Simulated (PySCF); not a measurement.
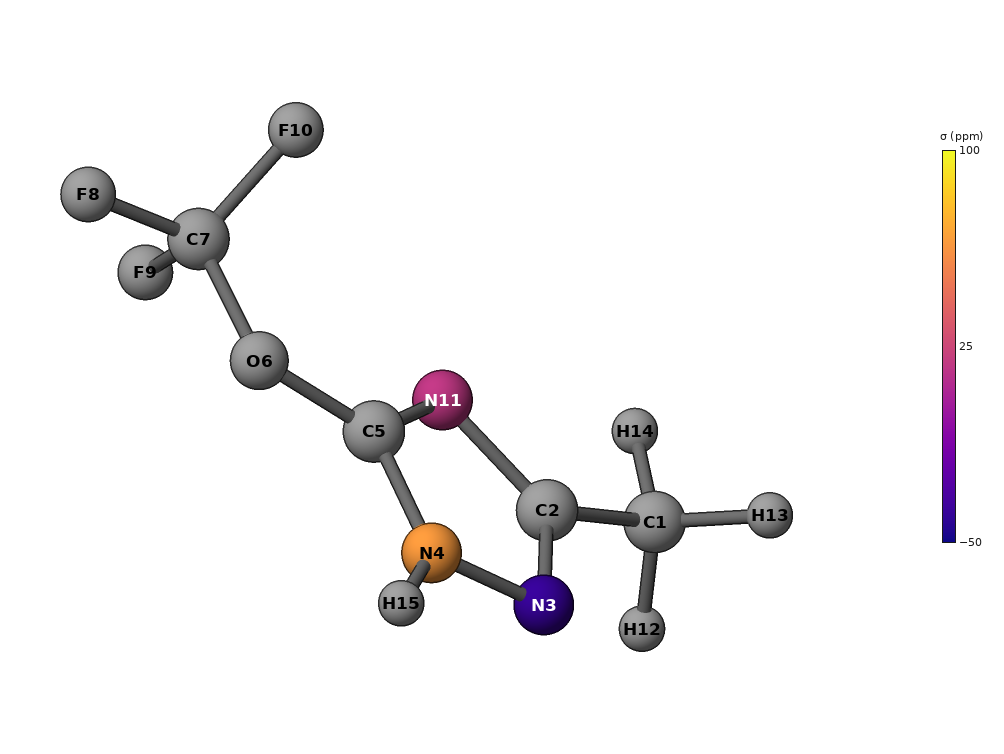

Atoms are coloured by their isotropic NMR shieldings (N only, the others grey). The computed structure is the end point of a PBE0-D3(BJ)/def2-SVP optimisation. No frequency run is at hand to confirm it as a minimum. Properties computed with GIAO PBE0/pcSseg-1 NMR shielding, non-relativistic, IEF-PCM chloroform (PySCF 2.14.0).

Give the isotropic NMR shieldings of the N atoms atom by atom.

```
atom  σ (ppm)
  N3    −38.1
  N4     64.5
 N11     17.4
```

The PBE0/pcSseg-1 NMR shielding run behind this (15 atoms in its input) took 83 s of wall time on one thread (processor not recorded).
